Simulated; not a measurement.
# Which axis? Three views of CO₂

CO₂, trigonal, space group P3̄m1 (No. 164), a = 2.345 Å and c = 5.365 Å. The picture shows the structure after relaxing cell and atoms with PBEsol.

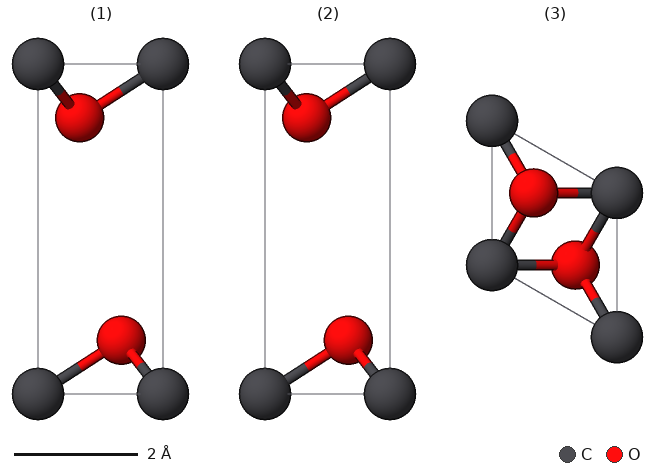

## Read from the plot

1. Which panel looks down c?

## Answers

1. Panel (3). Down c the outline of a hexagonal cell is a rhombus with angles of 60° and 120°, 2.34 Å on a side. The other two show rectangles of 2.03 by 5.37 Å, since a and b make an angle of 120° and so one of them is seen foreshortened.

Atoms that lie behind one another merge in such a view: the 10 balls drawn show at 6 places down a, 6 places down b and 6 places down c.

The structure was constructed for the calculation and doesn't come from an experiment.

Run time: 32 s on 2 threads of Arm Neoverse V1, shared host (cell relaxation, PBEsol, CO2, 3 atoms, k-mesh 12×12×6, cutoff 420 eV).
